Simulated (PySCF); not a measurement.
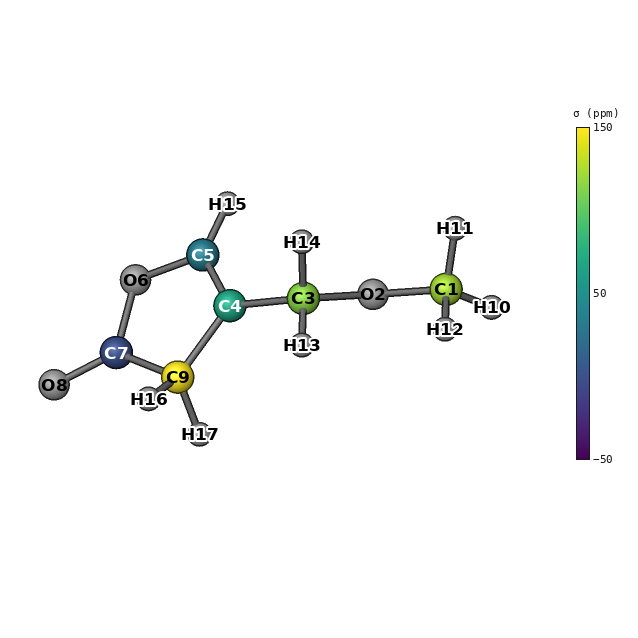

Atoms are coloured by their isotropic NMR shieldings (C only, the others grey). Geometry: a frame of a GFN2-xTB molecular-dynamics simulation, not a minimum. Method: GIAO PBE0/pcSseg-1 NMR shielding, non-relativistic, gas phase (PySCF 2.14.0).

List the isotropic NMR shieldings of the C atoms.

```csv
atom,σ (ppm)
C1,123.3
C3,115.4
C4,69.0
C5,33.4
C7,−0.8
C9,149.3
```

Run time: the PBE0/pcSseg-1 NMR shielding run behind this (17 atoms in its input) took 80 s of wall time on one thread (processor not recorded).
